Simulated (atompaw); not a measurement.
# Pseudopotential generation, with input and output: Yb

- system: ytterbium (Yb, Z = 70), core [Kr] 4d10, reference valence 4f14 5s2 5p6 5d0 6s1.5 6p0 (an ion of charge +0.5), valence charge 24.
- method: PAW (atompaw) potential, PBE, scalar-relativistic, made with atompaw 4.2.0.5

### What the run reported

| quantity | value |
| --- | --- |
| outcome | ended with an error |
| hardware | 1 CPU thread, shared host |
| wall time | 9.8 s |

### What went wrong

The generator stopped with the message “atompaw: The overlap operator has at least one negative eigenvalue!”. In words: the overlap operator built from these waves and projectors is not positive definite.

### Input
```
Yb 70
GGA-PBE scalarrelativistic loggrid 2001 logderivrange -6 5 276
6 6 5 4 0 0
6 0 1.5
6 1 0
5 2 0
0 0 0
c
c
c
c
v
v
c
c
c
v
v
c
c
v
v
3
2.80 2.10 2.80 2.35
n
n
y
0.1
n
y
4.9
n
custom polynom2 7 10 vanderbiltortho besselshape
bessel
1.55
2.80
1.55
2.35
2.80
2.80
0.70
0.70
```

The lines that ask for output files, and the closing END, are left off the end of the input.

Launched with:
```bash
atompaw < Yb.input > Yb.log
```

### Output
```
 Completed calculations for Yb (AE)

 Exchange-correlation type: GGA, Perdew-Burke-Ernzerhof

 Radial integration grid is logarithmic
 r0 =   9.7284957E-05 h =   6.8099470E-03   n =      2001 rmax =   8.0000000E+01

 Scalar relativistic calculation

 AEatom converged in  39 iterations
   nz     =  70.00
   delta  =       5.949621389190E-15

 All Electron Orbital energies:
  n  l      occupancy      energy
  1  0      2.0000000E+00 -4.5017212E+03
  2  0      2.0000000E+00 -7.6289087E+02
  3  0      2.0000000E+00 -1.7213548E+02
  4  0      2.0000000E+00 -3.4052798E+01
  5  0      2.0000000E+00 -4.2749842E+00
  6  0      1.5000000E+00 -4.7810852E-01
  2  1      6.0000000E+00 -6.7232427E+02
  3  1      6.0000000E+00 -1.4483979E+02
  4  1      6.0000000E+00 -2.5095718E+01
  5  1      6.0000000E+00 -2.2534193E+00
  6  1      0.0000000E+00 -2.3632174E-01
  3  2      1.0000000E+01 -1.1163342E+02
  4  2      1.0000000E+01 -1.3312704E+01
  5  2      0.0000000E+00 -2.4935652E-01
  4  3      1.4000000E+01 -4.5693671E-01

 Total energy
   Total                    :   -28119.41886460640308

 ---
 Completed calculations for Yb (SC)

 Exchange-correlation type: GGA, Perdew-Burke-Ernzerhof

 Radial integration grid is logarithmic
 r0 =   9.7284957E-05 h =   6.8099470E-03   n =      2001 rmax =   8.0000000E+01

 Scalar relativistic calculation

 SCatom converged in   4 iterations
   nz     =  70.00
   delta  =       3.452184254540E-15

 Valence Electron Orbital energies:
  n  l      occupancy      energy
   5  0      2.0000000E+00 -4.2749842E+00
   6  0      1.5000000E+00 -4.7810852E-01
   5  1      6.0000000E+00 -2.2534193E+00
   6  1      0.0000000E+00 -2.3632174E-01
   5  2      0.0000000E+00 -2.4935652E-01
   4  3      1.4000000E+01 -4.5693671E-01

 Total energy
   Total                    :   -28119.41886462796901
   Valence                  :    -1011.22448276327054

 PAW parameters:
       lmax =            3
         rc =    2.8052684544984214
        irc =         1509
   rc_shape =    2.1074316581870458
    rc_vloc =    2.8052684544984214
    rc_core =    2.3500436447757203
   Vloc: truncated form - Vps(r)=A.sin(qr)/r for r<rc
   Projector type: improved polynomial pseudization + Vanderbilt ortho.
   Bessel compensation charge shape zeroed at   2.1074E+00

 Number of basis functions     8
 No.   n  nodes  l      Energy         Cp coeff         Occ
  1    5    4    0   -0.4274984E+01 -0.2720018E+00  0.2000000E+01
  2    6    5    0   -0.4781085E+00  0.7253298E+01  0.1500000E+01
  3    5    3    1   -0.2253419E+01  0.4775937E+00  0.6000000E+01
  4    6    4    1   -0.2363217E+00  0.1026948E+03  0.0000000E+00
  5    5    2    2   -0.2493565E+00 -0.1187854E+04  0.0000000E+00
  6  999    3    2    0.1000000E+00 -0.1207222E+03  0.0000000E+00
  7    4    0    3   -0.4569367E+00 -0.3477059E-01  0.1400000E+02
  8  999    1    3    0.4900000E+01 -0.7683201E-01  0.0000000E+00

 Eigenvalues of overlap operator (in the basis of projectors):
    1       -9.32269568E-05
    2        2.83445945E-01
    3        4.28356743E-01
    4        5.34904668E-01
    5        2.49933084E+01
    6        4.07758667E+01
    7        1.54955332E+04
    8        2.17473406E+04

The overlap operator has at least one negative eigenvalue!
It might be not positive definite...
Program is stopping.
This probably means that your projectors are too similar
or that your PAW basis is incomplete.
Advice: try to change your input parameters (f.i. : reference energies).
```

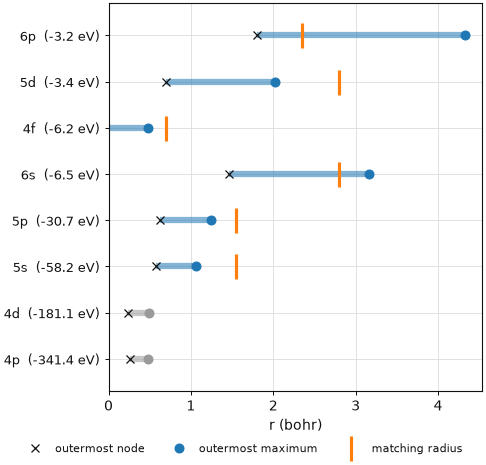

Figure 1. Outer shells of the all-electron reference atom: each bar runs from the outermost node (or the nucleus) to the outermost maximum of u(r); the tick is the radius chosen for the pseudo-wave. Shells without a tick have no pseudo-wave of their own. Levels, nodes and maxima are from ld1.x, scalar-relativistic.

- Radii against the shells: 5s: 1.55 bohr, outside the maximum; 5p: 1.55 bohr, outside the maximum; 6s: 2.80 bohr, between node and maximum; 4f: 0.70 bohr, outside the maximum; 5d: 2.80 bohr, outside the maximum; 6p: 2.35 bohr, between node and maximum.
